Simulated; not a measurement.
**Nudged elastic band, with input and output: C₃H₉BN₂ (part 2 of 2)**

Continued. System: C₃H₉BN₂. Method: RKS PBE0-D4/def2-SVP. It belongs to a series of runs on one base structure; here: band between the two ends.

Geometry of the input (Å):
```
B  0.0388  -1.0389  -0.6381
C  0.3478  -0.2315  0.8582
N  1.7465  0.0556  0.9386
C  -0.4614  0.5947  -0.0071
C  0.0160  0.5586  -1.3465
N  -1.7463  0.8720  0.3048
H  1.0718  -1.5838  -0.9646
H  -1.0011  -1.6627  -0.7012
H  -0.1714  -0.5626  1.7757
H  1.9684  0.6293  1.7494
H  2.2901  -0.8008  0.9961
H  -0.6594  0.8756  -2.1466
H  1.0703  0.8015  -1.4844
H  -2.4082  0.9838  -0.4529
H  -2.1239  0.4585  1.1484
```

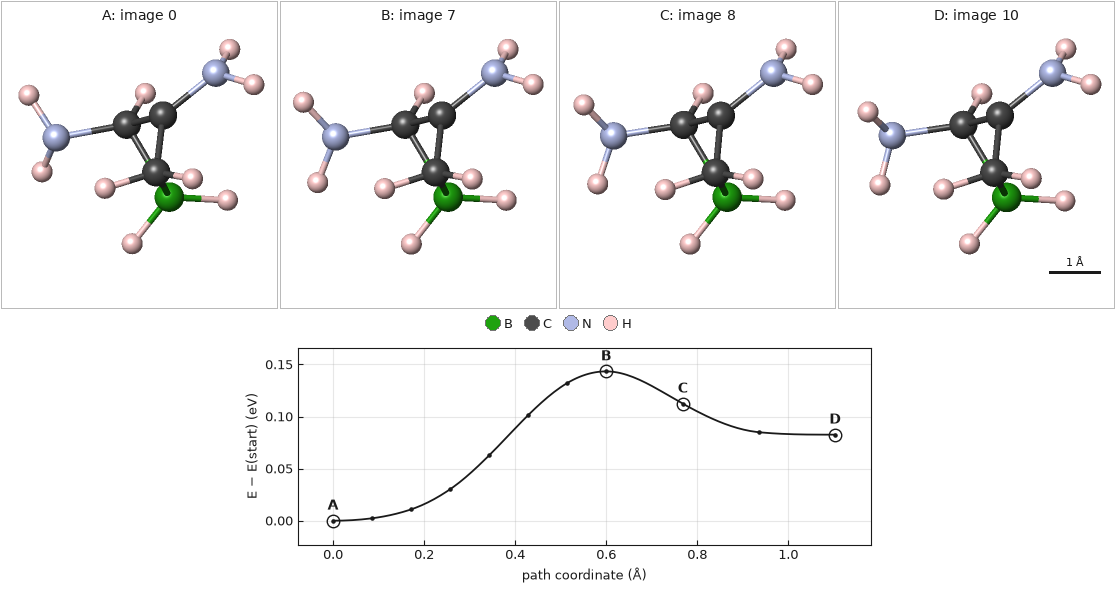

Fig. 1: Images of the last band (counted from 0; ball-and-stick, seen at a tilt) above the energy along the path; the line is a cubic interpolation that uses the forces. The highest image is number 7, 0.143 eV above the start and 0.061 eV above the end (the climbing image); the end lies 0.083 eV above the start. The path is 1.10 Å long. The band converged in 30 iterations.

```
Total energy: -6899.90921511 eV, -253.5669867289 hartree
Atom 0 at     0.035824    -1.051845    -0.610776 Å, force    -0.009397    -0.012793    -0.000287 eV/Å
Atom 1 at     0.300729    -0.284536     0.915798 Å, force     0.002604     0.007661    -0.004072 eV/Å
Atom 2 at     1.677925    -0.055022     1.100093 Å, force    -0.022843    -0.009535    -0.003558 eV/Å
Atom 3 at    -0.466585     0.573818     0.036412 Å, force     0.018768     0.012612    -0.004486 eV/Å
Atom 4 at     0.058085     0.562951    -1.286305 Å, force    -0.001215    -0.004309     0.013850 eV/Å
Atom 5 at    -1.756324     0.862199     0.309242 Å, force    -0.006315    -0.007353    -0.006335 eV/Å
Atom 6 at     1.068338    -1.613790    -0.914123 Å, force    -0.001288     0.004586     0.000228 eV/Å
Atom 7 at    -1.010056    -1.656645    -0.732139 Å, force     0.003627     0.000106     0.000427 eV/Å
Atom 8 at    -0.272678    -0.628190     1.797455 Å, force    -0.003407    -0.002125    -0.003942 eV/Å
Atom 9 at     2.012442     0.793267     1.528560 Å, force     0.011119    -0.000826    -0.000621 eV/Å
Atom 10 at     2.351583    -0.692798     0.710349 Å, force     0.010326     0.007699     0.001542 eV/Å
Atom 11 at    -0.582185     0.905853    -2.104325 Å, force     0.000183    -0.003500     0.000275 eV/Å
Atom 12 at     1.118572     0.797247    -1.387614 Å, force    -0.002993     0.003876     0.004173 eV/Å
Atom 13 at    -2.392855     1.001000    -0.465555 Å, force    -0.002815     0.003933    -0.003090 eV/Å
Atom 14 at    -2.164616     0.435893     1.132428 Å, force     0.003647    -0.000030     0.005895 eV/Å
Dipole moment:    -0.306508     0.512084     0.198213 e Å
this run last wrote the band of iteration 30 to [file]
```

The last band as extended XYZ (Å, eV, eV/Å):
```
15
Properties=species:S:1:pos:R:3:forces:R:3 image=0 energy=-6900.05253
B     0.0388   -1.0389   -0.6381    0.0003  -0.0017   0.0097
C     0.3478   -0.2315    0.8582   -0.0014  -0.0126  -0.0082
N     1.7465    0.0556    0.9386    0.0059   0.0009   0.0121
C    -0.4614    0.5947   -0.0071    0.0041   0.0040  -0.0090
C     0.0160    0.5586   -1.3465   -0.0079   0.0058   0.0061
N    -1.7463    0.8720    0.3048   -0.0031   0.0022   0.0040
H     1.0718   -1.5838   -0.9646    0.0018   0.0002  -0.0010
H    -1.0011   -1.6627   -0.7012    0.0000  -0.0017  -0.0001
H    -0.1714   -0.5626    1.7757   -0.0004   0.0030  -0.0018
H     1.9684    0.6293    1.7494    0.0016  -0.0025  -0.0066
H     2.2901   -0.8008    0.9961   -0.0051   0.0049  -0.0025
H    -0.6594    0.8756   -2.1466   -0.0005   0.0003  -0.0004
H     1.0703    0.8015   -1.4844    0.0063  -0.0012  -0.0003
H    -2.4082    0.9838   -0.4529   -0.0016  -0.0008  -0.0037
H    -2.1239    0.4585    1.1484    0.0000  -0.0008   0.0017
15
Properties=species:S:1:pos:R:3:forces:R:3 image=1 energy=-6900.05021
B     0.0345   -1.0432   -0.6312    0.0017   0.0029  -0.0070
C     0.3438   -0.2379    0.8628    0.0004   0.0103  -0.0042
N     1.7409    0.0611    0.9241    0.0079  -0.0001   0.0007
C    -0.4691    0.5894    0.0006    0.0047   0.0012  -0.0003
C     0.0235    0.5616   -1.3323   -0.0019  -0.0027  -0.0110
N    -1.7556    0.8668    0.3046    0.0012   0.0010  -0.0007
H     1.0635   -1.5963   -0.9574    0.0018   0.0087  -0.0105
H    -1.0095   -1.6600   -0.7013    0.0045  -0.0005   0.0044
H    -0.1652   -0.5719    1.7849    0.0044   0.0089  -0.0050
H     1.9773    0.6461    1.7215   -0.0062  -0.0152   0.0238
H     2.2996   -0.7858    0.9609   -0.0059  -0.0104   0.0281
H    -0.6351    0.8879   -2.1419   -0.0150  -0.0048  -0.0049
H     1.0829    0.7966   -1.4457   -0.0093   0.0046  -0.0224
H    -2.4088    0.9898   -0.4591   -0.0006  -0.0061   0.0055
H    -2.1445    0.4452    1.1391    0.0123   0.0023   0.0034
15
Properties=species:S:1:pos:R:3:forces:R:3 image=2 energy=-6900.04165
B     0.0326   -1.0461   -0.6287    0.0007   0.0045  -0.0129
C     0.3375   -0.2473    0.8703    0.0077   0.0184  -0.0137
N     1.7312    0.0614    0.9149    0.0307   0.0223  -0.0290
C    -0.4754    0.5825    0.0110   -0.0033   0.0096  -0.0095
C     0.0303    0.5639   -1.3173   -0.0073  -0.0048  -0.0243
N    -1.7627    0.8607    0.3074    0.0040   0.0024  -0.0004
H     1.0613   -1.6050   -0.9466    0.0005   0.0121  -0.0259
H    -1.0131   -1.6587   -0.7100    0.0054  -0.0013   0.0123
H    -0.1685   -0.5899    1.7916    0.0407   0.0240  -0.0077
H     1.9872    0.6684    1.6881   -0.0170  -0.0502   0.0635
H     2.3123   -0.7698    0.9175   -0.0202  -0.0273   0.0817
H    -0.6174    0.8992   -2.1315   -0.0269  -0.0085  -0.0153
H     1.0918    0.7974   -1.4132   -0.0191   0.0097  -0.0323
H    -2.4085    0.9962   -0.4603   -0.0082  -0.0098   0.0075
H    -2.1605    0.4367    1.1363    0.0125  -0.0010   0.0060
15
Properties=species:S:1:pos:R:3:forces:R:3 image=3 energy=-6900.02225
B     0.0324   -1.0479   -0.6258   -0.0005   0.0085  -0.0193
C     0.3295   -0.2586    0.8804    0.0177   0.0281  -0.0382
N     1.7181    0.0520    0.9215    0.0586   0.0837  -0.1145
C    -0.4782    0.5768    0.0212   -0.0185   0.0190  -0.0175
C     0.0354    0.5670   -1.3042   -0.0132  -0.0118  -0.0318
N    -1.7658    0.8561    0.3127    0.0123   0.0004   0.0008
H     1.0626   -1.6068   -0.9393   -0.0031   0.0075  -0.0314
H    -1.0132   -1.6586   -0.7191    0.0016  -0.0040   0.0162
H    -0.1861   -0.6083    1.7953    0.0979   0.0333  -0.0054
H     1.9992    0.6960    1.6526   -0.0276  -0.1036   0.1137
H     2.3287   -0.7538    0.8658   -0.0404  -0.0506   0.1579
H    -0.6082    0.9075   -2.1193   -0.0323  -0.0086  -0.0214
H     1.0974    0.8002   -1.3946   -0.0273   0.0109  -0.0226
H    -2.4077    0.9982   -0.4567   -0.0216  -0.0084   0.0051
H    -2.1660    0.4298    1.1391   -0.0035  -0.0045   0.0084
15
Properties=species:S:1:pos:R:3:forces:R:3 image=4 energy=-6899.98965
B     0.0328   -1.0489   -0.6217   -0.0047   0.0099  -0.0294
C     0.3226   -0.2697    0.8901    0.0217   0.0423  -0.0493
N     1.7062    0.0325    0.9463    0.0613   0.1438  -0.2271
C    -0.4777    0.5737    0.0291   -0.0258   0.0177  -0.0004
C     0.0381    0.5704   -1.2951   -0.0149  -0.0219  -0.0315
N    -1.7652    0.8539    0.3192    0.0067  -0.0029  -0.0056
H     1.0636   -1.6054   -0.9376   -0.0032   0.0012  -0.0270
H    -1.0125   -1.6581   -0.7249   -0.0029  -0.0071   0.0170
H    -0.2073   -0.6219    1.7968    0.1188   0.0290  -0.0008
H     2.0111    0.7252    1.6176   -0.0242  -0.1333   0.1565
H     2.3447   -0.7390    0.8136   -0.0397  -0.0725   0.2103
H    -0.6063    0.9122   -2.1092   -0.0294  -0.0063  -0.0198
H     1.0996    0.8033   -1.3889   -0.0250   0.0088  -0.0059
H    -2.4068    0.9969   -0.4501   -0.0268  -0.0027   0.0031
H    -2.1646    0.4242    1.1443   -0.0121  -0.0060   0.0101
15
Properties=species:S:1:pos:R:3:forces:R:3 image=5 energy=-6899.95102
B     0.0358   -1.0470   -0.6223   -0.0048   0.0071  -0.0271
C     0.3175   -0.2803    0.8973    0.0191   0.0412  -0.0383
N     1.6964    0.0071    0.9858    0.0353   0.1532  -0.2612
C    -0.4769    0.5711    0.0366   -0.0336   0.0183   0.0202
C     0.0390    0.5766   -1.2874   -0.0101  -0.0260  -0.0276
N    -1.7652    0.8483    0.3268    0.0112  -0.0090  -0.0137
H     1.0683   -1.5986   -0.9416   -0.0024  -0.0012  -0.0199
H    -1.0074   -1.6576   -0.7341   -0.0074  -0.0081   0.0126
H    -0.2250   -0.6371    1.7950    0.0912   0.0165   0.0039
H     2.0169    0.7517    1.5868   -0.0055  -0.1110   0.1577
H     2.3575   -0.7207    0.7643   -0.0144  -0.0811   0.1932
H    -0.6076    0.9200   -2.0993   -0.0216  -0.0031  -0.0153
H     1.0992    0.8130   -1.3856   -0.0167   0.0064   0.0049
H    -2.4076    0.9909   -0.4421   -0.0275   0.0025  -0.0001
H    -2.1628    0.4120    1.1493   -0.0129  -0.0058   0.0107
15
Properties=species:S:1:pos:R:3:forces:R:3 image=6 energy=-6899.92028
B     0.0353   -1.0515   -0.6128   -0.0031  -0.0035  -0.0135
C     0.3086   -0.2803    0.9076    0.0143   0.0299  -0.0225
N     1.6860   -0.0202    1.0402    0.0006   0.0908  -0.1687
C    -0.4722    0.5722    0.0346   -0.0157   0.0210   0.0279
C     0.0481    0.5663   -1.2882   -0.0075  -0.0214  -0.0141
N    -1.7609    0.8570    0.3165    0.0088  -0.0140  -0.0209
H     1.0677   -1.6091   -0.9230   -0.0025   0.0008  -0.0111
H    -1.0089   -1.6597   -0.7273   -0.0081  -0.0059   0.0048
H    -0.2495   -0.6275    1.7986    0.0401   0.0037   0.0037
H     2.0170    0.7802    1.5551    0.0097  -0.0538   0.0991
H     2.3577   -0.7054    0.7371    0.0105  -0.0543   0.1093
H    -0.5956    0.9062   -2.1041   -0.0117  -0.0007  -0.0109
H     1.1085    0.8005   -1.3893   -0.0077   0.0054   0.0080
H    -2.4005    0.9938   -0.4559   -0.0208   0.0058  -0.0016
H    -2.1631    0.4268    1.1403   -0.0069  -0.0037   0.0106
15
Properties=species:S:1:pos:R:3:forces:R:3 image=7 energy=-6899.90919
B     0.0358   -1.0518   -0.6108   -0.0094  -0.0128  -0.0003
C     0.3007   -0.2845    0.9158    0.0026   0.0077  -0.0041
N     1.6779   -0.0550    1.1001   -0.0228  -0.0095  -0.0036
C    -0.4666    0.5738    0.0364    0.0188   0.0126  -0.0045
C     0.0581    0.5630   -1.2863   -0.0012  -0.0043   0.0138
N    -1.7563    0.8622    0.3092   -0.0063  -0.0074  -0.0063
H     1.0683   -1.6138   -0.9141   -0.0013   0.0046   0.0002
H    -1.0101   -1.6566   -0.7321    0.0036   0.0001   0.0004
H    -0.2727   -0.6282    1.7975   -0.0034  -0.0021  -0.0039
H     2.0124    0.7933    1.5286    0.0111  -0.0008  -0.0006
H     2.3516   -0.6928    0.7103    0.0103   0.0077   0.0015
H    -0.5822    0.9059   -2.1043    0.0002  -0.0035   0.0003
H     1.1186    0.7972   -1.3876   -0.0030   0.0039   0.0042
H    -2.3929    1.0010   -0.4656   -0.0028   0.0039  -0.0031
H    -2.1646    0.4359    1.1324    0.0036   0.0000   0.0059
15
Properties=species:S:1:pos:R:3:forces:R:3 image=8 energy=-6899.94018
B     0.0380   -1.0542   -0.6034   -0.0056  -0.0078   0.0170
C     0.2928   -0.2948    0.9303   -0.0043  -0.0112   0.0035
N     1.6728   -0.1108    1.2001   -0.0020  -0.0931   0.1546
C    -0.4542    0.5730    0.0432    0.0120   0.0133   0.0123
C     0.0707    0.5603   -1.2800    0.0227  -0.0099   0.0224
N    -1.7468    0.8650    0.3060    0.0273   0.0060  -0.0049
H     1.0734   -1.6142   -0.9000    0.0067   0.0040   0.0105
H    -1.0077   -1.6557   -0.7360    0.0068  -0.0020  -0.0106
H    -0.3016   -0.6313    1.7970   -0.0421  -0.0142   0.0036
H     1.9919    0.8138    1.4556   -0.0276   0.0320  -0.1171
H     2.3279   -0.6462    0.6495   -0.0333   0.0793  -0.1062
H    -0.5692    0.9052   -2.0981    0.0127  -0.0007   0.0156
H     1.1307    0.7930   -1.3896    0.0099   0.0043  -0.0027
H    -2.3788    1.0039   -0.4729    0.0110   0.0010  -0.0034
H    -2.1617    0.4424    1.1278    0.0059  -0.0010   0.0055
15
Properties=species:S:1:pos:R:3:forces:R:3 image=9 energy=-6899.96760
B     0.0398   -1.0629   -0.5929   -0.0056  -0.0053   0.0022
C     0.2839   -0.3121    0.9469    0.0004  -0.0037   0.0087
N     1.6720   -0.1321    1.2360    0.0019  -0.0075   0.0070
C    -0.4465    0.5654    0.0597    0.0115  -0.0127   0.0009
C     0.0899    0.5526   -1.2606    0.0104   0.0040   0.0083
N    -1.7380    0.8689    0.3094   -0.0015   0.0111   0.0037
H     1.0779   -1.6261   -0.8751    0.0009  -0.0017   0.0102
H    -1.0065   -1.6580   -0.7461    0.0033  -0.0011  -0.0046
H    -0.3130   -0.6490    1.8100   -0.0056  -0.0085   0.0046
H     1.9523    0.8351    1.3594   -0.0158   0.0055  -0.0319
H     2.2861   -0.5980    0.5786   -0.0161   0.0178  -0.0218
H    -0.5440    0.9051   -2.0799    0.0084   0.0009   0.0076
H     1.1499    0.7864   -1.3694    0.0051   0.0006   0.0072
H    -2.3602    1.0205   -0.4748    0.0050   0.0022  -0.0025
H    -2.1654    0.4537    1.1283   -0.0023  -0.0018   0.0003
15
Properties=species:S:1:pos:R:3:forces:R:3 image=10 energy=-6899.96993
B     0.0377   -1.0600   -0.5954   -0.0003  -0.0019  -0.0034
C     0.2799   -0.3158    0.9583    0.0016   0.0043  -0.0018
N     1.6698   -0.1113    1.2336    0.0013   0.0077  -0.0066
C    -0.4485    0.5575    0.0742    0.0099  -0.0029  -0.0006
C     0.1010    0.5549   -1.2440   -0.0006   0.0010   0.0053
N    -1.7408    0.8655    0.3151   -0.0101   0.0046   0.0030
H     1.0748   -1.6341   -0.8582   -0.0008  -0.0013   0.0004
H    -1.0103   -1.6494   -0.7602    0.0010  -0.0006   0.0010
H    -0.3071   -0.6662    1.8225   -0.0008   0.0001  -0.0009
H     1.9458    0.8653    1.2215   -0.0023  -0.0092   0.0010
H     2.2740   -0.6425    0.6163   -0.0027   0.0011   0.0035
H    -0.5259    0.9186   -2.0635   -0.0002  -0.0008   0.0003
H     1.1607    0.7955   -1.3409   -0.0003   0.0007   0.0004
H    -2.3532    1.0270   -0.4747    0.0022  -0.0013  -0.0028
H    -2.1797    0.4443    1.1249    0.0022  -0.0016   0.0012
```

Key numbers:

| quantity | value |
| --- | --- |
| outcome | converged |
| highest image above the start | 0.143 eV |
| highest image above the end | 0.061 eV |
| wall time | 13 min (CPU time 24 min) |
| peak memory | 0.37 GiB |

Whether the highest image is a saddle point, and of what order, was not checked.

Hardware: 2 threads of Intel Xeon Platinum 8581C (Emerald Rapids). The host was shared, and the program was a development build.
